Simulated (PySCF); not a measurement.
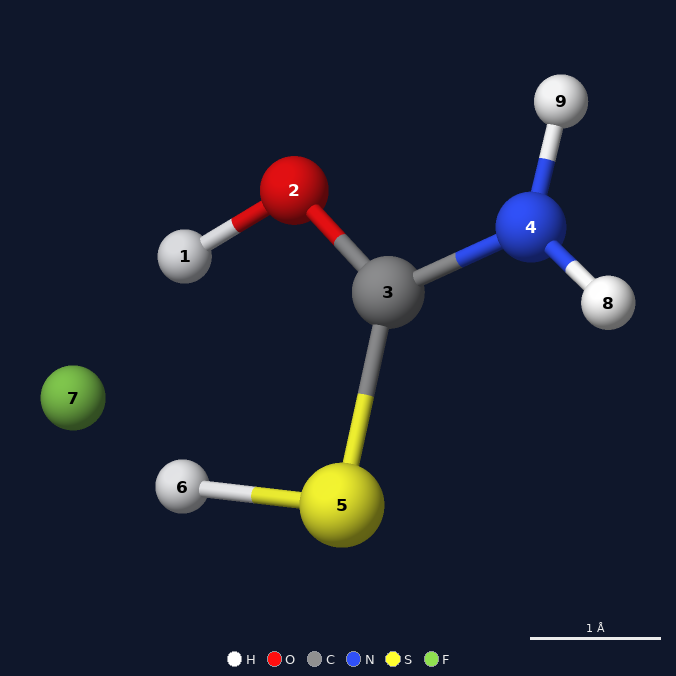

The picture comes from a calculation with PySCF.

Geometry: start.

Give these bond angles: H1–O2–C3, O2–C3–N4, O2–C3–S5, N4–C3–S5, C3–N4–H8, C3–N4–H9, C3–S5–H6.

| angle | degrees |
| --- | --- |
| H1–O2–C3 | 111.0 |
| O2–C3–N4 | 117.7 |
| O2–C3–S5 | 124.0 |
| N4–C3–S5 | 118.3 |
| C3–N4–H8 | 120.2 |
| C3–N4–H9 | 119.7 |
| C3–S5–H6 | 89.6 |

Cost: the PBE0-D4/def2-SVP run behind this (9 atoms in its input) took 94 s on 4 threads of Arm Neoverse V1. The host was shared, so the time is rough.
